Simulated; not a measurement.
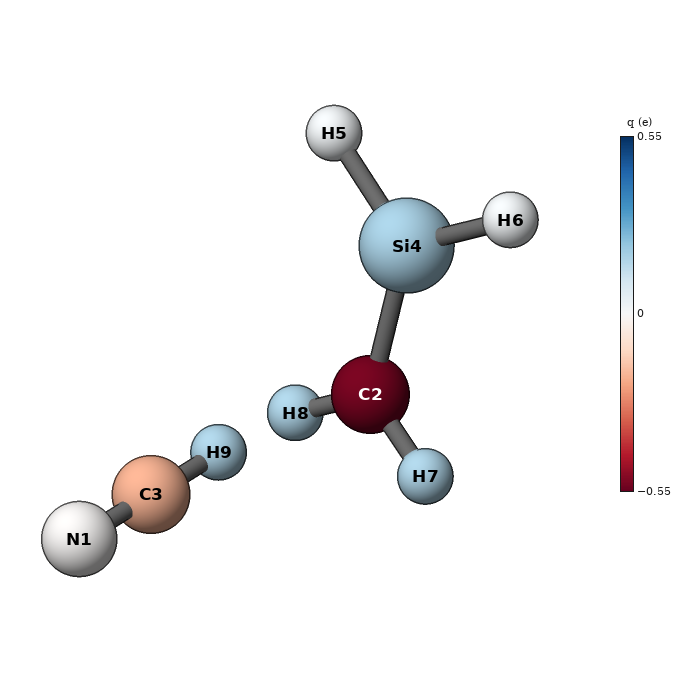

Atoms are coloured by their Mulliken charges. Computed geometry: PBE0-D4/def2-TZVP optimisation. No frequency run is at hand to confirm it as a minimum. Properties computed with RKS PBE0-D4/def2-TZVP.

Which atom carries the highest charge (most positive or least negative)?

Answer. Si4 (0.18 e).

And the lowest?

Answer. C2 (−0.52 e).

List the Mulliken charges.

| atom | value (e) |
| --- | --- |
| N1 | −0.01 |
| C2 | −0.52 |
| C3 | −0.19 |
| Si4 | 0.18 |
| H5 | 0.02 |
| H6 | 0.02 |
| H7 | 0.17 |
| H8 | 0.17 |
| H9 | 0.17 |

Mulliken values depend strongly on the basis set and can even reverse the polarity of a bond.

Time and hardware: the PBE0-D4/def2-TZVP run behind this (9 atoms in its input) took 97 s of wall time on 2 threads of Arm Neoverse V1. The host was shared with other jobs. The program was a development build.
